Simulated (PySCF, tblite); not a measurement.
# C4H8OS2: a rotation path, then NMR shifts on frames

How do NMR shifts of C4H8OS2 (`C[S@@](=O)[C@H]1C[C@@H]1S`) change as the atoms move?

Programs: tblite 0.8.0 and PySCF 2.14.0, with density-fitted response routines of our own. Each step states its level of theory. These are calculated values for one molecule in the gas phase, unless marked as measured. Atoms count from 0, in the outputs and in this text.

## 1. The starting structure

15 atoms, charge 0, multiplicity 1; geometry from: GFN2-xTB.

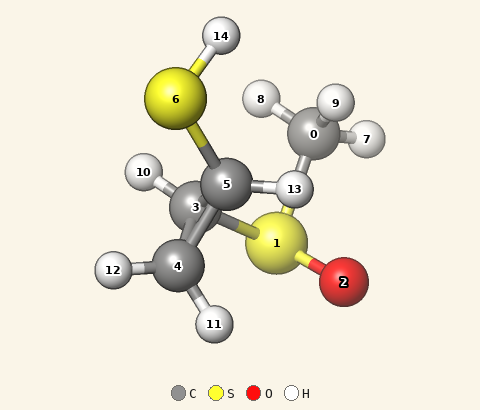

As it starts; carbon grey, sulfur yellow, oxygen red, hydrogen white, atoms numbered; sticks join atoms by distance.

## 2. The rotation path with GFN2-xTB

The job: settings as JSON, then the geometry in Å.

```
{"job": {"kind": "neb", "xc": "GFN2-xTB", "basis": "xTB", "atoms": [5, 3, 1, 0], "turn": 120}, "charge": 0, "multiplicity": 1}
C      2.129234     0.528486    -0.053198
S      1.267199    -1.043082    -0.512798
O      1.141341    -1.812590     0.723752
C     -0.370248    -0.238777    -0.737252
C     -1.572449    -1.060074    -0.398825
C     -1.151030     0.056836     0.501076
S     -2.173351     1.539050     0.568582
H      3.158968     0.280158     0.181165
H      2.090575     1.202545    -0.900936
H      1.650616     0.962771     0.817260
H     -0.402267     0.438377    -1.577758
H     -1.400081    -2.063883    -0.037584
H     -2.464725    -0.942241    -0.995173
H     -0.710928    -0.206035     1.454293
H     -1.197267     2.366448     0.945483
```

Method: GFN2-xTB climbing-image nudged elastic band, gas phase.

Command:

```console
OMP_NUM_THREADS=1 python probes_run.py task.json out
```

One launch serves the whole session: the jobs run in the order shown.

The program printed:

```text
image   E - E0 / eV
  0       0.0000
  1       0.0409
  2       0.1256
  3       0.1772
  4       0.1946
  5       0.1679
  6       0.1426
  7       0.0878
  8       0.0489
```

The final band, with the dihedral C5–C3–S1–C0:

```
image  dihedral (°)  energy (eV)  energy (kcal/mol)
    0           -79        0.000                0.0
    1           -54        0.041                0.9
    2           -27        0.126                2.9
    3             5        0.177                4.1
    4            39        0.195                4.5
    5            70        0.168                3.9
    6            99        0.143                3.3
    7           127        0.088                2.0
    8           153        0.049                1.1
```

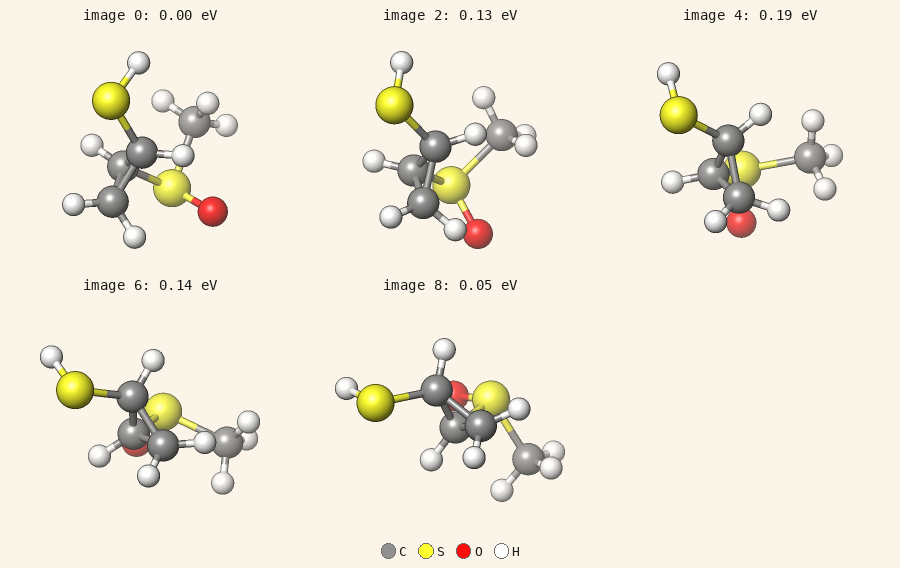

Images along the band.

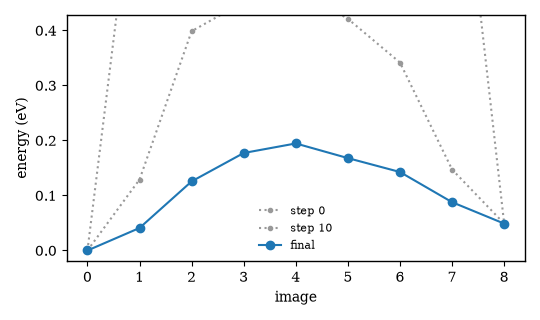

Energy along the band, early and final.

## 3. Shielding tensors: image 0, PBE0/pcSseg-1

The job: settings as JSON, then the geometry in Å.

```
{"job": {"kind": "nmr", "xc": "PBE0", "basis": "pcSseg-1", "pop": false}, "charge": 0, "multiplicity": 1}
C      2.129200     0.528500    -0.053200
S      1.267200    -1.043100    -0.512800
O      1.141300    -1.812600     0.723800
C     -0.370200    -0.238800    -0.737300
C     -1.572400    -1.060100    -0.398800
C     -1.151000     0.056800     0.501100
S     -2.173400     1.539000     0.568600
H      3.159000     0.280200     0.181200
H      2.090600     1.202500    -0.900900
H      1.650600     0.962800     0.817300
H     -0.402300     0.438400    -1.577800
H     -1.400100    -2.063900    -0.037600
H     -2.464700    -0.942200    -0.995200
H     -0.710900    -0.206000     1.454300
H     -1.197300     2.366400     0.945500
```

With the program's defaults for keys left out, this is: GIAO PBE0/pcSseg-1 NMR shielding, non-relativistic, gas phase.

The program printed:

```text
coarse grid: 13640 points
cycle   1  E = -1027.9441474830  dE =  1.244e+00  |g| = 8.780e-01  |ddm| = 3.730e+00
cycle   2  E = -1027.2654315213  dE =  6.787e-01  |g| = 2.010e+00  |ddm| = 3.629e+00
cycle   3  E = -1028.0861293294  dE = -8.207e-01  |g| = 2.108e-01  |ddm| = 3.068e+00
cycle   4  E = -1028.0949905540  dE = -8.861e-03  |g| = 1.023e-01  |ddm| = 3.197e-01
cycle   5  E = -1028.0974724054  dE = -2.482e-03  |g| = 1.729e-02  |ddm| = 1.153e-01
cycle   6  E = -1028.0975392408  dE = -6.684e-05  |g| = 6.414e-03  |ddm| = 2.691e-02
cycle   7  E = -1028.0975483509  dE = -9.110e-06  |g| = 1.698e-03  |ddm| = 7.937e-03
final grid: 122512 points
cycle   8  E = -1028.1548372002  dE = -2.764e-05  |g| = 1.136e-02  |ddm| = 2.986e-02
cycle   9  E = -1028.1547912295  dE =  4.597e-05  |g| = 1.845e-02  |ddm| = 2.932e-02
cycle  10  E = -1028.1548643675  dE = -7.314e-05  |g| = 3.008e-03  |ddm| = 2.071e-02
cycle  11  E = -1028.1548661143  dE = -1.747e-06  |g| = 2.683e-04  |ddm| = 2.830e-03
cycle  12  E = -1028.1548661298  dE = -1.552e-08  |g| = 1.201e-04  |ddm| = 4.550e-04
cycle  13  E = -1028.1548661331  dE = -3.248e-09  |g| = 3.817e-05  |ddm| = 1.572e-04
cycle  14  E = -1028.1548661334  dE = -3.483e-10  |g| = 7.283e-06  |ddm| = 3.876e-05
converged SCF energy = -1028.1548661334

GIAO shielding tensors (ppm)
atom      isotropic    diamagn.    paramagn.     s11        s22        s33       span
  0 C      140.953     254.604    -113.651    110.322    127.318    185.219     74.897
  1 S      197.248    1052.991    -855.743     43.441    133.265    415.038    371.597
  2 O      307.856     399.168     -91.312     96.993    334.827    491.747    394.754
  3 C      138.662     257.153    -118.492     97.677    120.029    198.280    100.603
  4 C      175.692     254.604     -78.911    147.760    178.705    200.613     52.853
  5 C      175.253     252.011     -76.758    145.368    166.449    213.943     68.574
  6 S      568.155    1055.166    -487.010    416.018    473.352    815.096    399.078
  7 H       29.081      29.149      -0.068     25.718     26.585     34.940      9.223
  8 H       29.852      31.249      -1.397     25.815     28.166     35.576      9.761
  9 H       29.418      32.758      -3.341     25.319     30.537     32.397      7.079
 10 H       30.226      33.372      -3.145     25.038     29.028     36.613     11.575
 11 H       30.419      31.594      -1.175     24.102     28.018     39.138     15.035
 12 H       30.722      31.462      -0.739     24.760     27.457     39.951     15.191
 13 H       29.023      32.027      -3.004     21.304     28.450     37.316     16.011
 14 H       29.515      30.123      -0.608     21.158     28.152     39.235     18.076
```

It took 23 s on 1 thread of Intel Xeon 6975P-C, shared host; peak memory 0.8 GiB.

Shifts follow as δ = σ(reference) − σ, with reference shieldings (ppm) from runs at the same level and on the same kind of geometry: ¹H TMS 31.72, ¹³C TMS 186.9, ¹⁷O H2O 336.1, ³³S CS2 504. The references are single molecules in the gas phase, so shifts against H2O, NH3, PH3, H3PO4 or CFCl3 are not on the usual liquid scales and can be off by tens of ppm. Each atom is listed at this fixed geometry, with no averaging over motion; a spectrum would average atoms that exchange fast.

```csv
atoms,environment,σ (ppm),δ (ppm)
C3,three-membered-ring carbon,138.7,48.3
C0,methyl carbon bonded to S,141.0,46.0
C5,three-membered-ring carbon,175.3,11.7
C4,three-membered-ring carbon,175.7,11.2
H13,hydrogen on a three-membered-ring carbon,29.02,2.69
H7,hydrogen on a methyl carbon bonded to S,29.08,2.64
H9,hydrogen on a methyl carbon bonded to S,29.42,2.30
H14,hydrogen on a thiol sulfur,29.51,2.20
H8,hydrogen on a methyl carbon bonded to S,29.85,1.86
H10,hydrogen on a three-membered-ring carbon,30.23,1.49
H11,hydrogen on a three-membered-ring carbon,30.42,1.30
H12,hydrogen on a three-membered-ring carbon,30.72,0.99
S1,sulfoxide sulfur,197,306
S6,thiol sulfur,568,-64
O2,S=O oxygen,307.9,28.2
```

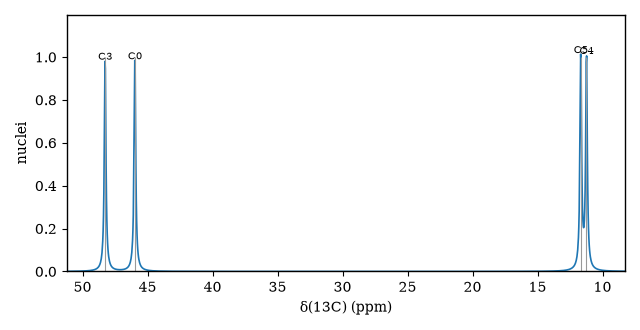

¹³C lines at the computed shifts, without couplings. Lines are broadened to a width of 0.15 ppm (Lorentzian).

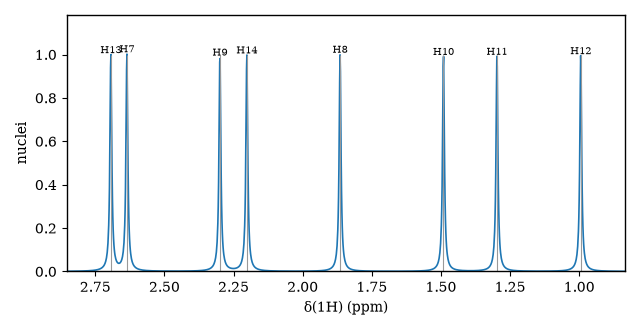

¹H lines at the computed shifts, without couplings. Lines are broadened to a width of 0.01 ppm (Lorentzian).

Ring of atoms C3, C4, C5: NICS(0) -44.3, NICS(1) -9.1, NICS(1)zz -22.8 ppm (means of both faces; NICS(1) differs between them: -10.2 and -8.0).

In rings of three or four atoms NICS is ruled by the nearby σ bonds, so it says little on aromaticity.

## 4. Shielding tensors: image 2, PBE0/pcSseg-1

The job: settings as JSON, then the geometry in Å.

```
{"job": {"kind": "nmr", "xc": "PBE0", "basis": "pcSseg-1", "pop": false}, "charge": 0, "multiplicity": 1}
C      2.045100     0.292500     0.311900
S      1.301100    -0.752400    -1.020500
O      1.318900    -2.109600    -0.479600
C     -0.450100    -0.168900    -0.855100
C     -1.385000    -1.014900    -0.055000
C     -1.046400     0.363200     0.409500
S     -2.332900     1.628200     0.288200
H      3.119700     0.154700     0.255800
H      1.790600     1.332200     0.146400
H      1.690700    -0.063100     1.273000
H     -0.793900     0.245500    -1.792600
H     -0.939800    -1.846200     0.475900
H     -2.375800    -1.211100    -0.434400
H     -0.443400     0.493600     1.296000
H     -1.503200     2.664300     0.158600
```

With the program's defaults for keys left out, this is: GIAO PBE0/pcSseg-1 NMR shielding, non-relativistic, gas phase.

The program printed:

```text
coarse grid: 13640 points
cycle   1  E = -1027.9347096865  dE =  1.235e+00  |g| = 8.861e-01  |ddm| = 3.718e+00
cycle   2  E = -1027.1645415834  dE =  7.702e-01  |g| = 2.107e+00  |ddm| = 3.800e+00
cycle   3  E = -1028.0786253681  dE = -9.141e-01  |g| = 2.211e-01  |ddm| = 3.264e+00
cycle   4  E = -1028.0881870467  dE = -9.562e-03  |g| = 1.131e-01  |ddm| = 3.432e-01
cycle   5  E = -1028.0912129861  dE = -3.026e-03  |g| = 2.043e-02  |ddm| = 1.311e-01
cycle   6  E = -1028.0913095460  dE = -9.656e-05  |g| = 7.242e-03  |ddm| = 3.305e-02
cycle   7  E = -1028.0913214324  dE = -1.189e-05  |g| = 1.897e-03  |ddm| = 9.160e-03
cycle   8  E = -1028.0913223306  dE = -8.982e-07  |g| = 4.025e-04  |ddm| = 2.504e-03
final grid: 122512 points
cycle   9  E = -1028.1484473877  dE = -3.420e-05  |g| = 1.149e-02  |ddm| = 3.634e-02
cycle  10  E = -1028.1483944992  dE =  5.289e-05  |g| = 1.917e-02  |ddm| = 3.024e-02
cycle  11  E = -1028.1484760074  dE = -8.151e-05  |g| = 2.866e-03  |ddm| = 2.179e-02
cycle  12  E = -1028.1484775589  dE = -1.551e-06  |g| = 3.549e-04  |ddm| = 2.711e-03
cycle  13  E = -1028.1484775881  dE = -2.916e-08  |g| = 1.305e-04  |ddm| = 6.208e-04
cycle  14  E = -1028.1484775918  dE = -3.723e-09  |g| = 4.637e-05  |ddm| = 1.748e-04
cycle  15  E = -1028.1484775923  dE = -5.341e-10  |g| = 6.607e-06  |ddm| = 4.790e-05
converged SCF energy = -1028.1484775923

GIAO shielding tensors (ppm)
atom      isotropic    diamagn.    paramagn.     s11        s22        s33       span
  0 C      141.527     255.068    -113.541    106.984    133.937    183.660     76.676
  1 S      210.532    1052.276    -841.744     57.748    121.994    451.854    394.106
  2 O      279.127     397.138    -118.010     56.942    285.884    494.557    437.615
  3 C      135.382     257.200    -121.818     81.370    117.463    207.314    125.943
  4 C      175.602     252.581     -76.979    143.177    180.042    203.588     60.412
  5 C      167.747     251.248     -83.501    137.075    158.117    208.047     70.971
  6 S      547.675    1054.770    -507.095    366.158    482.052    794.815    428.657
  7 H       29.087      29.059       0.028     25.685     26.860     34.715      9.030
  8 H       30.328      32.158      -1.830     25.566     29.536     35.882     10.316
  9 H       29.905      32.199      -2.294     25.987     30.456     33.272      7.285
 10 H       29.443      32.770      -3.327     23.078     29.379     35.873     12.795
 11 H       29.890      31.322      -1.433     24.595     26.829     38.245     13.650
 12 H       30.761      31.232      -0.471     24.598     27.359     40.325     15.727
 13 H       28.991      32.723      -3.732     21.225     28.414     37.334     16.109
 14 H       29.307      29.718      -0.411     21.328     27.863     38.730     17.402
```

Wall time 21 s (1 thread of Intel Xeon 6975P-C, shared host); peak memory 0.82 GiB.

Key values: δ C3 51.5, C0 45.4, C5 19.2, C4 11.3, H13 2.73, H7 2.63 ppm.

(Continued in part 2 of 2.)
